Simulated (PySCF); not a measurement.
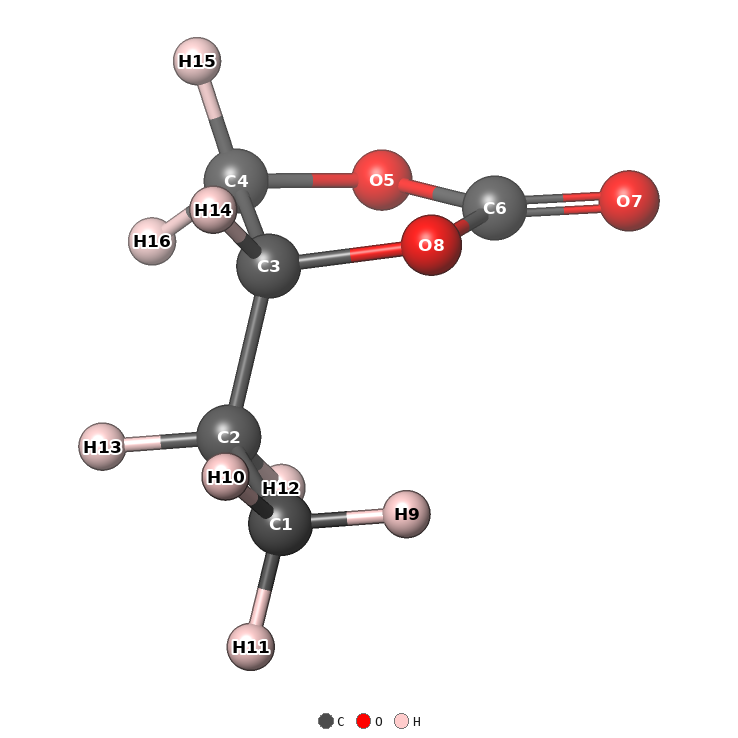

Distant atoms are faded towards the background colour. The computed structure is the end point of a PBE0-D3(BJ)/def2-SVP optimisation. No frequency run is at hand to confirm it as a minimum.

### What is the conformation of the ring C3–C4–O5–C6–O8?

It is a twist (half-chair). The Cremer–Pople amplitude Q is 0.22 Å.

### Give the torsion angles round the ring, beginning with the bond from its second to its third atom.

−18°, 7°, 9°, −19°, 22°.

Run time: the PBE0-D3(BJ)/def2-SVP geometry optimisation behind this (16 atoms in its input) took 5.6 min on one thread (processor not recorded).
